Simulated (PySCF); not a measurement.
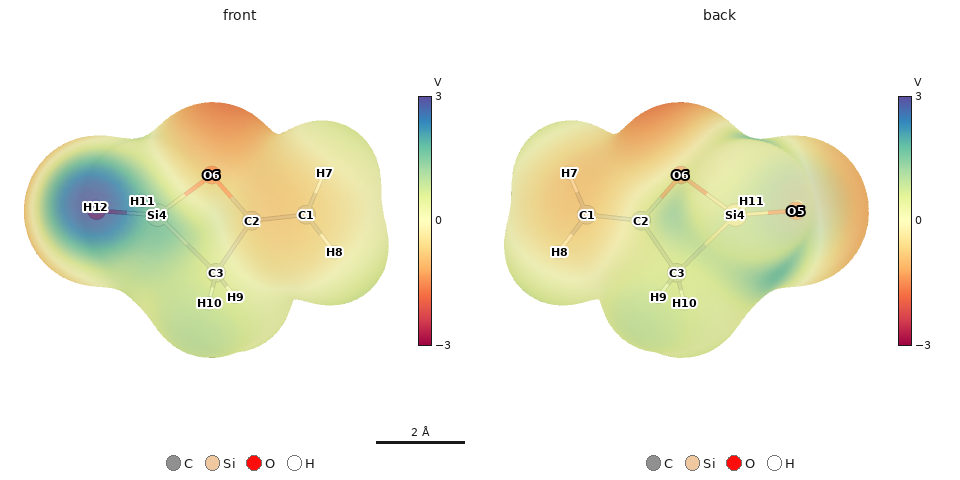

Figure. C₃H₆O₂Si. The molecular electrostatic potential painted on the density surface at 0.002 e/bohr³, seen from the front and from behind; red is negative and blue positive.

Geometry: GFN2-xTB.

The calculation used PySCF, PBE0/pcSseg-1, SCF density, gas phase, non-relativistic.

```yaml
atoms:
  - { symbol: C, position_ang: [1.9642, 0.9382, 0.1331] }
  - { symbol: C, position_ang: [0.7862, 0.3690, -0.0087] }
  - { symbol: C, position_ang: [0.2093, -0.9238, 0.5021] }
  - { symbol: Si, position_ang: [-1.2968, -0.4042, -0.5566] }
  - { symbol: O, position_ang: [-2.7453, -0.0338, 0.0588] }
  - { symbol: O, position_ang: [-0.2682, 0.9058, -0.7375] }
  - { symbol: H, position_ang: [2.1937, 1.8818, -0.3275] }
  - { symbol: H, position_ang: [2.7298, 0.4652, 0.7200] }
  - { symbol: H, position_ang: [0.7839, -1.7984, 0.2113] }
  - { symbol: H, position_ang: [0.0968, -0.9339, 1.5845] }
  - { symbol: H, position_ang: [-1.5946, -1.1150, -1.7792] }
  - { symbol: H, position_ang: [-2.8577, 0.6484, 0.7178] }
```

Where is the surface potential most negative and most positive?

Answer. The most negative region (about −1.5 V, or −35 kcal/mol for a unit charge) lies over O6, the most positive (about +2.8 V, or +65 kcal/mol for a unit charge) over H12. O6 is a likely acceptor of a hydrogen bond.

The PBE0/pcSseg-1 NMR shielding run behind this (12 atoms in its input) needed 19 s of wall time on one thread of Arm Neoverse V1, with a peak memory of 0.68 GiB. The host was shared, so the time is rough.
